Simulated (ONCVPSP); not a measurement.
**Pseudopotential generation for lutetium: ONCV, PBE**

Do these settings give a usable potential? It is generated, then checked for transferability, scattering, ghosts and hardness.

The numbers are computed with ONCVPSP 4.0.1.1 (patched build) (PBE, scalar-relativistic, spin-unpolarised reference atom).

## Step 1: The atom and the settings

The settings as typed:

```json
{"element": "lutetium (Lu, Z = 71)", "type": "optimised norm-conserving Vanderbilt (ONCV)", "frozen core": "[Kr] 4d10", "valence charge": "25", "reference configuration": "4f14 5s2 5p6 5d1 6s2", "partial waves": "5s+6s: rc 2.15 bohr, ncon 4, nbas 8, qcut 7 1/bohr, 2 projectors; 5p: rc 1.40 bohr, ncon 4, nbas 7, qcut 6.9 1/bohr, 3 projectors, debl 3.7 Ha; 5d: rc 2.80 bohr, ncon 4, nbas 9, qcut 5.9 1/bohr, 2 projectors, debl 3.9 Ha; 4f: rc 1.05 bohr, ncon 5, nbas 9, qcut 16.1 1/bohr, 2 projectors, debl 3.8 Ha", "local potential": "polynomial inside 0.80 bohr (lpopt 5, dvloc0 0 Ha)", "core correction": "Teter function, fcfact 3, rcfact 1.75"}
```

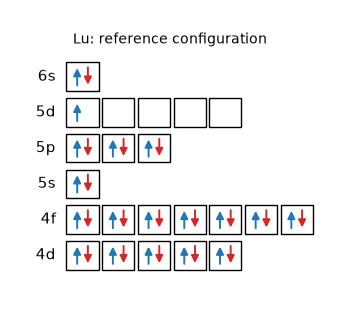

The outer shells as boxes. The arrows follow Hund's rule for the drawing; the calculation itself is spin-unpolarised.

The nodes and maxima of the atom's own shells, from an earlier all-electron run, set the scale for the radii.

All-electron outer shells of the reference configuration (PBE, scalar-relativistic, ld1.x):

```
shell  level (eV)  outermost node (bohr)  outermost maximum (bohr)
   4d     -191.92                   0.23                      0.48
   5s      -61.06                   0.57                      1.04
   5p      -31.66                   0.61                      1.19
   4f       -9.62                      –                      0.47
   6s       -4.66                   1.41                      3.08
   5d       -1.75                   0.68                      1.84
   6p       -1.34                   1.73                      4.26
```

## Step 2: Generating the potential

Input file Lu.dat:

```
# ATOM AND REFERENCE CONFIGURATION
# atsym  z   nc   nv     iexc    psfile
  Lu 71.00    9    5        4      upf
#
#   n    l    f
    1    0    2.00
    2    0    2.00
    2    1    6.00
    3    0    2.00
    3    1    6.00
    3    2   10.00
    4    0    2.00
    4    1    6.00
    4    2   10.00
    4    3   14.00
    5    0    2.00
    5    1    6.00
    5    2    1.00
    6    0    2.00
#
# PSEUDOPOTENTIAL AND OPTIMIZATION
# lmax
    3
#
#   l,   rc,      ep,       ncon, nbas, qcut
    0    2.15    0.00    4    8    7.00
    1    1.40    0.00    4    7    6.90
    2    2.80    0.00    4    9    5.90
    3    1.05    0.00    5    9   16.10
#
# LOCAL POTENTIAL
# lloc, lpopt,  rc(5),   dvloc0
    4    5    0.80    0.00
#
# VANDERBILT-KLEINMAN-BYLANDER PROJECTORs
# l, nproj, debl
    0    2    0.40
    1    3    3.70
    2    2    3.90
    3    2    3.80
#
# MODEL CORE CHARGE
# icmod, fcfact, rcfact
    3    3.00    1.75
#
# LOG DERIVATIVE ANALYSIS
# epsh1, epsh2, depsh
   -4.00    5.00    0.02
#
# OUTPUT GRID
# rlmax, drl
    6.00    0.01
#
# TEST CONFIGURATIONS
# ncnf
    4
# nvcnf
#   n    l    f
    5
    4    3   14.00
    5    0    2.00
    5    1    6.00
    5    2    1.00
    6    0    1.00
#
    5
    4    3   14.00
    5    0    2.00
    5    1    6.00
    5    2    1.00
    6    0    0.00
#
    5
    4    3   14.00
    5    0    2.00
    5    1    6.00
    5    2    0.00
    6    0    0.00
#
    5
    4    3   13.00
    5    0    2.00
    5    1    6.00
    5    2    0.00
    6    0    0.00
#
```

The run is started by

```
$ oncvpsp.x < Lu.dat > Lu.out
```

Output in Lu.out (without the consistency checks and plot data):

```text
ONCVPSP  (Optimized Norm-Conservinng Vanderbilt PSeudopotential)
scalar-relativistic version 4.0.1.1, modified

#   n    l    f        energy (Ha)
    1    0    2.00    -2.3242682E+03
    2    0    2.00    -3.9564222E+02
    2    1    6.00    -3.4802735E+02
    3    0    2.00    -8.9661796E+01
    3    1    6.00    -7.5375776E+01
    3    2   10.00    -5.8237787E+01
    4    0    2.00    -1.7849423E+01
    4    1    6.00    -1.3162819E+01
    4    2   10.00    -7.0527453E+00
    4    3   14.00    -3.5366993E-01
    5    0    2.00    -2.2438844E+00
    5    1    6.00    -1.1635432E+00
    5    2    1.00    -6.4294425E-02
    6    0    2.00    -1.7122821E-01

Reference configufation results
  iterations    40
  all-electron total energy (Ha)   -1.45633443D+04

Begin loop to  construct optimized pseudo wave functions
and semi-local pseudopoentials for all angular momenta

Calculating optimized projector #   1

 for l=   0

    Fraction of norm inside rc  0.980998
    Optimizing pswf for qcut=   7.00 a_B^-1,  ecut=  24.48 Ha
    Residual kinetic energy error=  1.92D-08 Ha

    Energy error per electron        Cutoff
         Ha          eV             Ha
         0.01000     0.27211        8.77
         0.00100     0.02721       13.31
         0.00010     0.00272       16.50
         0.00001     0.00027       18.97

Calculating optimized projector #   2

 for l=   0

    Fraction of norm inside rc  0.094601
    Optimizing pswf for qcut=   7.00 a_B^-1,  ecut=  24.48 Ha
    Residual kinetic energy error=  4.96D-08 Ha

    Energy error per electron        Cutoff
         Ha          eV             Ha
         0.01000     0.27211        3.94
         0.00100     0.02721       12.27
         0.00010     0.00272       16.20
         0.00001     0.00027       19.17

   Wellstate for l =  1  n =  7
     eigenvalue =   2.5365
     asymptotic potential =   3.0365
     half-point radius =  3.0736

   Wellstate for l =  1  n =  8
     eigenvalue =   6.2365
     asymptotic potential =   6.7365
     half-point radius =  2.8074

Calculating optimized projector #   1

 for l=   1

    Fraction of norm inside rc  0.560047
    Optimizing pswf for qcut=   6.89 a_B^-1,  ecut=  23.72 Ha
    Residual kinetic energy error=  1.04D-03 Ha

    Energy error per electron        Cutoff
         Ha          eV             Ha
         0.01000     0.27211       17.11
         0.00100     0.02721       23.99
         0.00010     0.00272       66.11
         0.00001     0.00027       79.52

Calculating optimized projector #   2

 for l=   1

    Fraction of norm inside rc  0.068960
    Optimizing pswf for qcut=   6.89 a_B^-1,  ecut=  23.72 Ha
    Residual kinetic energy error=  1.21D-03 Ha

    Energy error per electron        Cutoff
         Ha          eV             Ha
         0.01000     0.27211       16.84
         0.00100     0.02721       24.26
         0.00010     0.00272       45.03
         0.00001     0.00027       76.59

Calculating optimized projector #   3

 for l=   1

    Fraction of norm inside rc  0.057272
    Optimizing pswf for qcut=   6.89 a_B^-1,  ecut=  23.72 Ha
    Residual kinetic energy error=  3.99D-03 Ha

    Energy error per electron        Cutoff
         Ha          eV             Ha
         0.01000     0.27211       20.93
         0.00100     0.02721       40.43
         0.00010     0.00272      114.52
         0.00001     0.00027      136.65

   Wellstate for l =  2  n =  9
     eigenvalue =   3.8357
     asymptotic potential =   4.3357
     half-point radius =  5.0478

Calculating optimized projector #   1

 for l=   2

    Fraction of norm inside rc  0.567114
    Optimizing pswf for qcut=   5.90 a_B^-1,  ecut=  17.40 Ha
    Residual kinetic energy error=  1.57D-08 Ha

    Energy error per electron        Cutoff
         Ha          eV             Ha
         0.01000     0.27211        6.99
         0.00100     0.02721        9.68
         0.00010     0.00272       11.88
         0.00001     0.00027       13.60

Calculating optimized projector #   2

 for l=   2

    Fraction of norm inside rc  0.144039
    Optimizing pswf for qcut=   5.90 a_B^-1,  ecut=  17.40 Ha
    Residual kinetic energy error=  6.11D-07 Ha

    Energy error per electron        Cutoff
         Ha          eV             Ha
         0.01000     0.27211       10.69
         0.00100     0.02721       13.15
         0.00010     0.00272       14.96
         0.00001     0.00027       16.22

   Wellstate for l =  3  n =  6
     eigenvalue =   3.4463
     asymptotic potential =   3.9463
     half-point radius =  2.7483

Calculating optimized projector #   1

 for l=   3

    Fraction of norm inside rc  0.835024
    Optimizing pswf for qcut=  16.09 a_B^-1,  ecut= 129.50 Ha
    Residual kinetic energy error=  3.08D-04 Ha

    Energy error per electron        Cutoff
         Ha          eV             Ha
         0.01000     0.27211      109.06
         0.00100     0.02721      122.51
         0.00010     0.00272      211.02
         0.00001     0.00027      314.85

Calculating optimized projector #   2

 for l=   3

    Fraction of norm inside rc  0.053735
    Optimizing pswf for qcut=  16.09 a_B^-1,  ecut= 129.50 Ha
    Residual kinetic energy error=  2.84D-04 Ha

    Energy error per electron        Cutoff
         Ha          eV             Ha
         0.01000     0.27211      103.73
         0.00100     0.02721      121.09
         0.00010     0.00272      167.46
         0.00001     0.00027      347.27

Construct Vanderbilt / Kleinmman-Bylander projectors

B matrix Hermiticity error, ll=   0
   1   2    2.0837E-04

  Orthonormal projector coefficients  2.1498E+01  1.3466E+00

B matrix Hermiticity error, ll=   1
   1   2   -5.1363E-04
   1   3    9.3627E-04
   2   3    2.7283E-04

  Orthonormal projector coefficients  2.6916E+01  7.7388E+00  1.5291E+00

B matrix Hermiticity error, ll=   2
   1   2   -1.2782E-04

  Orthonormal projector coefficients  1.0382E+02  3.0399E+00

B matrix Hermiticity error, ll=   3
   1   2   -9.0872E-04

  Orthonormal projector coefficients -2.2374E+01 -8.0299E+00

Model core correction analysis
  based on d2Exc/dn_idn_j

d2excae - all-electron derivatives

   -2.129007D-02   -1.184412D-02   -8.621215D-03   -2.301615D-03
   -9.829839D-04
   -1.184394D-02   -2.695357D-02   -2.347903D-02   -6.915277D-03
   -1.478059D-03
   -8.621066D-03   -2.347898D-02   -2.416777D-02   -1.055318D-02
   -2.774342D-03
   -2.301555D-03   -6.915169D-03   -1.055314D-02   -1.740342D-02
   -1.771446D-02
   -9.828849D-04   -1.477769D-03   -2.773641D-03   -1.771057D-02
   -2.622847D-02

d2excps - pseudofunction derivatives with no core correction

   -3.948815D-02   -1.949335D-02   -1.042421D-02   -2.346510D-03
   -1.522137D-03
   -1.949346D-02   -2.385261D-02   -2.213314D-02   -6.626737D-03
   -1.394793D-03
   -1.042407D-02   -2.213294D-02   -2.521183D-02   -1.080346D-02
   -2.708172D-03
   -2.346451D-03   -6.626605D-03   -1.080343D-02   -1.761430D-02
   -1.773250D-02
   -1.522054D-03   -1.394515D-03   -2.707472D-03   -1.772863D-02
   -2.622052D-02

rms 2nd derivative error    4.335766E-03

rmatch, rhocmatch    0.6532   59.5448

Teter function model core charge with specified parameters

d2excps - pseudofunction derivatives with core correction

   -2.463132D-02   -1.260356D-02   -7.685527D-03   -2.068139D-03
   -1.034204D-03
   -1.260353D-02   -1.790624D-02   -1.801013D-02   -6.092866D-03
   -1.071012D-03
   -7.685426D-03   -1.800998D-02   -2.188651D-02   -1.029701D-02
   -2.523056D-03
   -2.068081D-03   -6.092712D-03   -1.029690D-02   -1.748837D-02
   -1.770674D-02
   -1.034106D-03   -1.070713D-03   -2.522355D-03   -1.770287D-02
   -2.619227D-02

rms 2nd derivative error    2.553510E-03

Pseudoatom total energy -269.511366

Diagnostic tests using Vanderbilt-Kleinman-Bylander pseudopotentials
  1 or more projectors used as specified by nproj input data

   l    rcore       rmatch      e in        delta e   norm test  slope test

   0   2.1609610   2.2265725  -2.2438844   0.0000019   1.0001908   1.0001758
   0   2.1609610   2.2265725  -0.1712282   0.0000010   1.0000207   1.0000160

   1   1.4047283   1.4473789  -1.1635432  -0.0000113   1.0001388   1.0001712
   1   1.4047283   1.4473789   2.5364568   0.0000175   1.0005144   1.0005144
   1   1.4047283   1.4473789   6.2364568   0.0002872   1.0006628   1.0006628

   2   2.8116295   2.8969966  -0.0642944   0.0000002   1.0000164   1.0000182
   2   2.8116295   2.8969966   3.8357056   0.0000261   1.0001399   1.0001399

   3   1.0541180   1.0861234  -0.3536699   0.0000030   1.0003903   1.0003722
   3   1.0541180   1.0861234   3.4463301   0.0002274   1.0006187   1.0006187

 Testing for bound ghosts
   n   l    E NL Schr. Eq   E Basis Diag.   E Cutoff

       0                      -10.867817     56.82  WARNING - GHOST(-)
   1   0       -2.243883       -2.243846     56.82
   2   0       -0.171227       -0.151176     56.82

   2   1       -1.163554       -1.162449    153.03

   3   2       -0.064294       -0.061875     56.01

   4   3       -0.353667       -0.350526    444.48

 Testing for highly-localized positive-energy ghosts
       l    <radius>/rc     E Basis Diag.   E Cutoff

       1        0.258259        9.324172    153.03  WARNING - GHOST(+)

       2        0.225787      104.799215     56.01  WARNING - GHOST(+)

Test configuration 0

   n   l     f        eae           eps        diff
   1   0  2.0000-2324.26820613
   2   0  2.0000 -395.64221708
   2   1  6.0000 -348.02734846
   3   0  2.0000  -89.66179606
   3   1  6.0000  -75.37577554
   3   2 10.0000  -58.23778677
   4   0  2.0000  -17.84942303
   4   1  6.0000  -13.16281919
   4   2 10.0000   -7.05274527
   4   3 14.0000   -0.35366993   -0.35366689    3.05D-06
   5   0  2.0000   -2.24388440   -2.24388254    1.86D-06
   5   1  6.0000   -1.16354316   -1.16355444   -1.13D-05
   5   2  1.0000   -0.06429442   -0.06429418    2.40D-07
   6   0  2.0000   -0.17122821   -0.17122718    1.03D-06

    Total energies and differences
      AE_ref= -1.45633443D+04  AE_tst= -1.45633443D+04  dif=  0.00D+00
      PS_ref= -2.69511366D+02  PS_tst= -2.69511366D+02  dif=  2.61D-11
      PSP excitation error= -2.61D-11

Test configuration 1

   n   l     f        eae           eps        diff
   1   0  2.0000-2324.51635311
   2   0  2.0000 -395.88900639
   2   1  6.0000 -348.27421229
   3   0  2.0000  -89.90819034
   3   1  6.0000  -75.62217856
   3   2 10.0000  -58.48417305
   4   0  2.0000  -18.09594391
   4   1  6.0000  -13.40936529
   4   2 10.0000   -7.29926503
   4   3 14.0000   -0.60010037   -0.60122273   -1.12D-03
   5   0  2.0000   -2.49061525   -2.49091367   -2.98D-04
   5   1  6.0000   -1.41031480   -1.41021070    1.04D-04
   5   2  1.0000   -0.28920603   -0.28913162    7.44D-05
   6   0  1.0000   -0.37522948   -0.37526770   -3.82D-05

    Total energies and differences
      AE_ref= -1.45633443D+04  AE_tst= -1.45630736D+04  dif=  2.71D-01
      PS_ref= -2.69511366D+02  PS_tst= -2.69240574D+02  dif=  2.71D-01
      PSP excitation error= -8.35D-05

Test configuration 2

   n   l     f        eae           eps        diff
   1   0  2.0000-2324.81237825
   2   0  2.0000 -396.18303970
   2   1  6.0000 -348.56837581
   3   0  2.0000  -90.20111884
   3   1  6.0000  -75.91512588
   3   2 10.0000  -58.77716856
   4   0  2.0000  -18.38923957
   4   1  6.0000  -13.70277486
   4   2 10.0000   -7.59274822
   4   3 14.0000   -0.89339711   -0.89610903   -2.71D-03
   5   0  2.0000   -2.78461510   -2.78514713   -5.32D-04
   5   1  6.0000   -1.70270275   -1.70245508    2.48D-04
   5   2  1.0000   -0.55354634   -0.55333887    2.07D-04

    Total energies and differences
      AE_ref= -1.45633443D+04  AE_tst= -1.45625856D+04  dif=  7.59D-01
      PS_ref= -2.69511366D+02  PS_tst= -2.68752349D+02  dif=  7.59D-01
      PSP excitation error= -3.14D-04

Test configuration 3

psatom: WARNING lschvkbb convergence error n,l,iter=   3   2   3
ea(ii),et,emin,emax -6.429418E-02 -7.072360E-02 -7.072360E-02 -7.072360E-02
run_config: WARNING for fully non-local PS atom, stg. 1
 WARNING no output for configuration 4

Test configuration 4

psatom: WARNING lschvkbb convergence error n,l,iter=   3   2   3
ea(ii),et,emin,emax -6.429418E-02 -7.072360E-02 -7.072360E-02 -7.072360E-02
run_config: WARNING for fully non-local PS atom, stg. 1
 WARNING no output for configuration 5
```

Run time: 8.7 s. Hardware: 1 thread of Neoverse-N1, shared host.

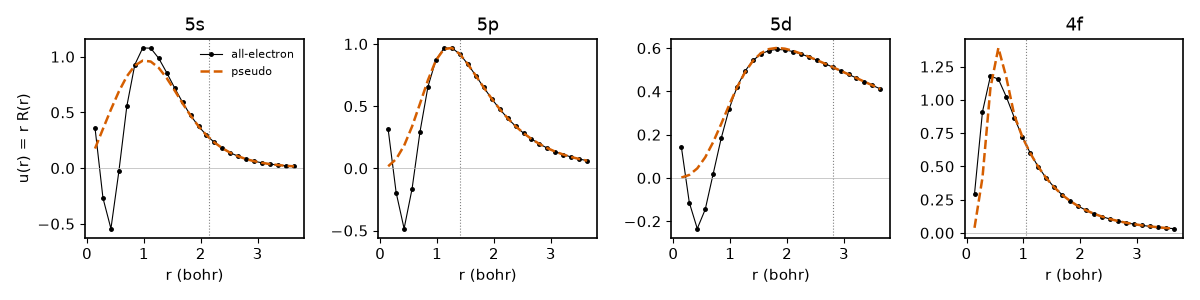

Bound waves of the atom and their pseudo partners (5s, 5p, 5d, 4f), with the matching radii dotted. The curves join 26 sampled radii, too few to resolve the innermost nodes.

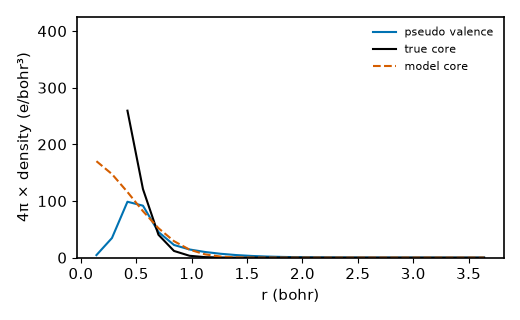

Valence density, true core and model core. The true core is left out near the nucleus, where the program caps it.

## Step 3: Transferability, from the output's test configurations

2 tests gave no usable energy difference (4f14 5s2 5p6 5d0 6s0; 4f13 5s2 5p6 5d0 6s0).

Energies count from the reference configuration 4f14 5s2 5p6 5d1 6s2; the error is all-electron less pseudo.

| valence configuration | charge | ΔE all-electron (eV) | error AE − PS (meV) |
| --- | --- | --- | --- |
| 4f14 5s2 5p6 5d1 6s1 | +1 | 7.366 | -2.3 |
| 4f14 5s2 5p6 5d1 6s0 | +2 | 20.645 | -8.5 |

## Step 4: Logarithmic derivatives

Taken from the files of the generation run. The phase is arctan(r·R′/R) of the radial function R, unwrapped, with energies in Ha. A pole is an energy at which the radial function vanishes at the test radius. The pseudo phase is shifted by a multiple of π to meet the all-electron one at the reference energy. Levels narrower than the energy grid can be missing from the poles. The last column is the largest difference on the grid between −0.5 and +0.5 Ha.

| channel | radius (bohr) | reference (Ha) | poles AE | poles PS | window around the reference with phases within 0.05 rad (Ha) | largest difference near zero (rad) |
| --- | --- | --- | --- | --- | --- | --- |
| s | 2.19 | -0.17 | -2.12, 3.12 | -2.12, 3.07 | below 4.8 | 0.000 |
| p | 1.42 | -1.16 | 1.79 | 1.79 | the whole range | 0.000 |
| d | 2.85 | -0.06 | 0.29, 3.02 | 0.29, 3.02 | below 4.8 | 0.001 |
| f | 1.07 | -0.35 | 0.70 | 0.70 | the whole range | 0.000 |

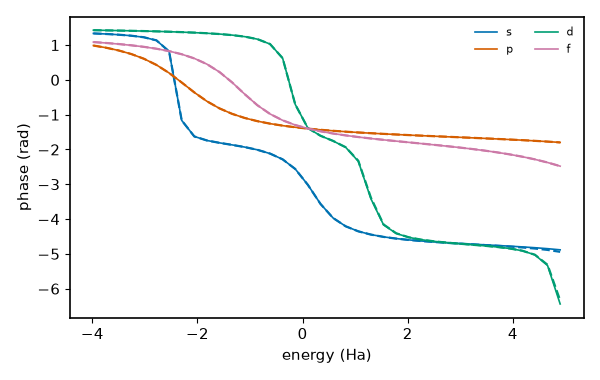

All-electron (solid) and pseudo (dashed) phases against energy.

## Step 5: Convergence and ghost test

Read off the output, the cutoffs (Ha) at which the residual kinetic energy of the hardest occupied pseudo-wave falls to 1 and 0.1 mHa per electron: 123 Ha and 211 Ha.

The program's own ghost test: GHOST(-) flagged for s at -295.7 eV; GHOST(+) flagged for p at 253.7 eV, d at 2851.7 eV.

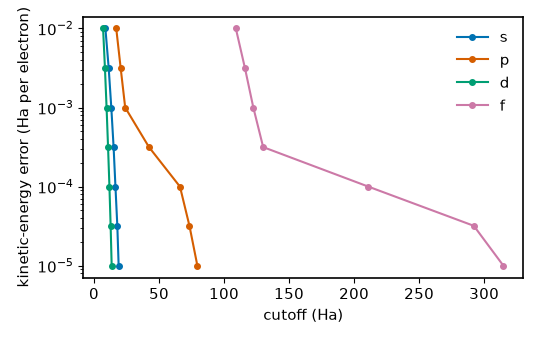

Convergence profile of the first projector's wave in each channel.

## Step 6: Results

| quantity | value |
| --- | --- |
| cutoffs for 1 and 0.1 mHa per electron, occupied waves | 123 Ha and 211 Ha |
| bound ghosts | s at -295.73 eV |
| GHOST(+) flags | p at 254 eV (1 near or above the test basis's cutoff) |
| largest test error (AE − PS) | -8.5 meV, for 4f14 5s2 5p6 5d1 6s0 (2 tests unsolved) |
| largest phase difference near zero energy, channels read | 0.001 rad |
| rms error of d²Exc/dn², without and with the model core | 4.34 and 2.55 mHa |

It has a bound ghost (s), a state that the atom doesn't have, and that rules the file out. By total energies transferability is good where solved: the largest error is 8.5 meV on 20.6 eV, for 4f14 5s2 5p6 5d1 6s0. Atomic tests can pass in spite of a ghost, since they solve only for the levels asked. Of the tests 2 gave no usable energy difference, which is a warning in itself. The potential is very hard: the looser tolerance needs 123 Ha. At the looser tolerance the 4f wave is the slowest; 5p needs 24 Ha. Near zero energy the phases of the channels with partial waves agree within 0.001 rad. The program also flags highly localised states, GHOST(+) (p). These are tests on the free atom; a crystal test is still owed.
